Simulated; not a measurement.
# Bands of 2H-MoSe₂ bilayer, 2H (AA') along high-symmetry lines

2H-MoSe₂ bilayer, 2H (AA'), with a = 3.280 Å in the plane. The plot shows bands computed with PBE (a plane-wave cutoff of 420 eV and 18 × 18 × 1 k-points). Zero is the top of the valence band.

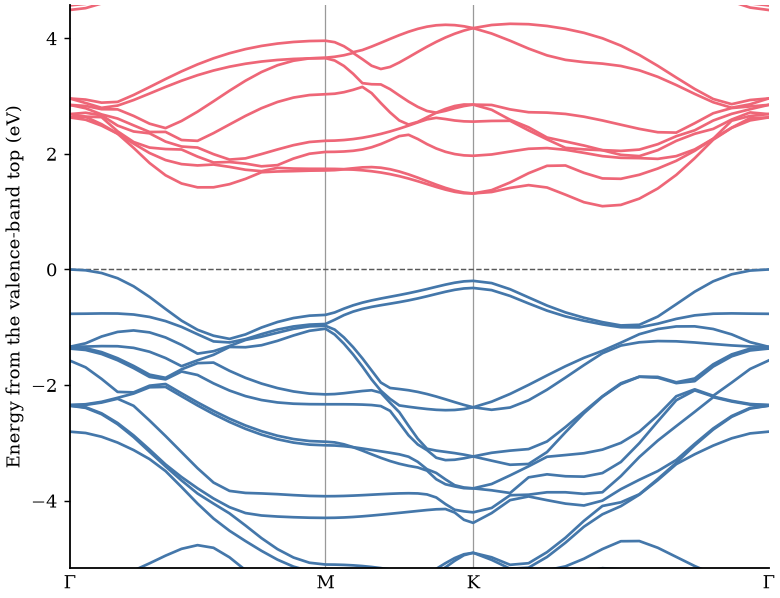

On the lines shown, the highest filled state is at Γ, the lowest empty one between K and Γ (about 44 % of the way from K). The gap between them is 1.09 eV and indirect; the smallest vertical gap is 1.51 eV, at K. Gaps from PBE tend to fall short of measured ones, often by a third or more. The run leaves out spin–orbit coupling, which splits some of these bands by up to a few tenths of an eV.

| point | highest filled (eV) | lowest empty (eV) | difference (eV) |
| --- | --- | --- | --- |
| Γ | 0.00 | 2.63 | 2.63 |
| M | −0.79 | 1.71 | 2.50 |
| K | −0.20 | 1.31 | 1.51 |

Measured cost: 30 s on 4 threads of Arm Neoverse V1, shared host (SCF, bands and DOS, PBE-D3(BJ), MoSe2, 6 atoms, k-mesh 18×18×1, cutoff 420 eV).
